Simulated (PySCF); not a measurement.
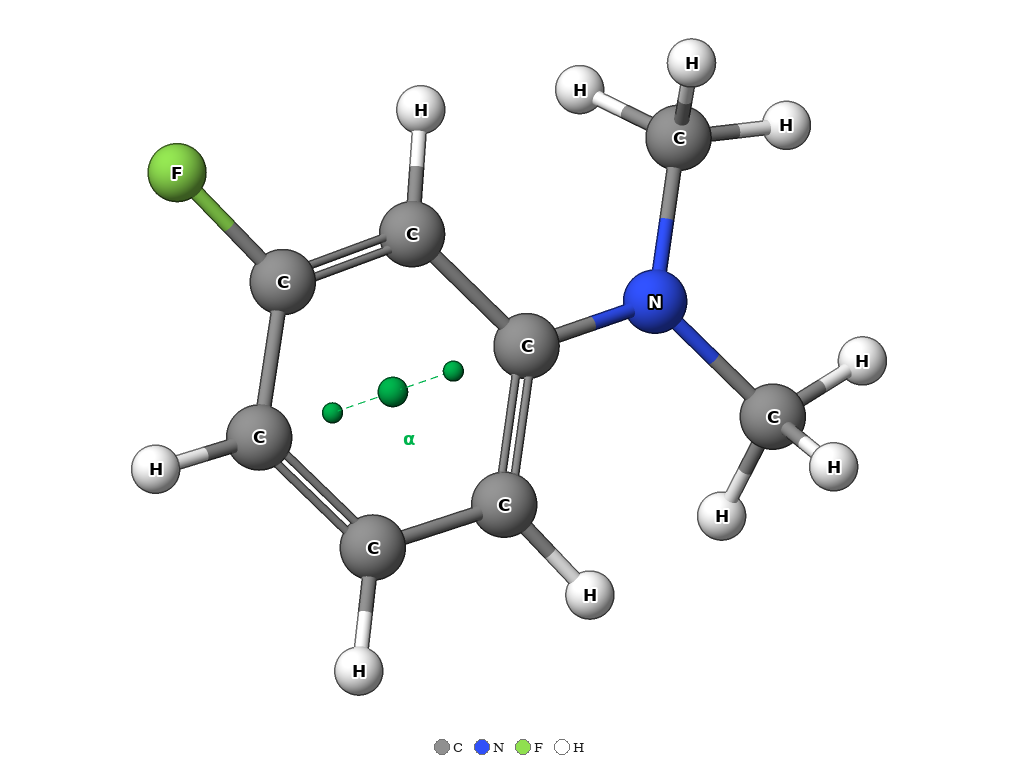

The small points mark where nucleus-independent chemical shifts (NICS) were computed: at the centre of each lettered ring and 1 Å above and below it. The computed structure is the end point of a PBE0-D3(BJ)/def2-SVP optimisation. No frequency run is at hand to confirm it as a minimum. Level of theory: GIAO ωB97X-D/pcSseg-1 NMR shielding, non-relativistic, gas phase (PySCF 2.14.0).

Give NICS(0), NICS(1) and the out-of-plane component NICS(1)zz for each ring (means of the two sides).

```json
{"ring": "α", "members": "C6", "NICS(0)": "−10.1", "NICS(1)": "−10.6", "NICS(1)zz": "−24.8"}
```

Values in ppm.

What do the values say about the ring currents?

Answer. Ring α: diatropic, as in an aromatic ring. NICS is one index among several.

The wB97X-D/pcSseg-1 NMR shielding run behind this (20 atoms in its input) needed 75 s (wall time) on one thread of Intel Xeon at 2.7 GHz, with a peak memory of 1.1 GiB. The host was shared with other jobs, which can slow a run.
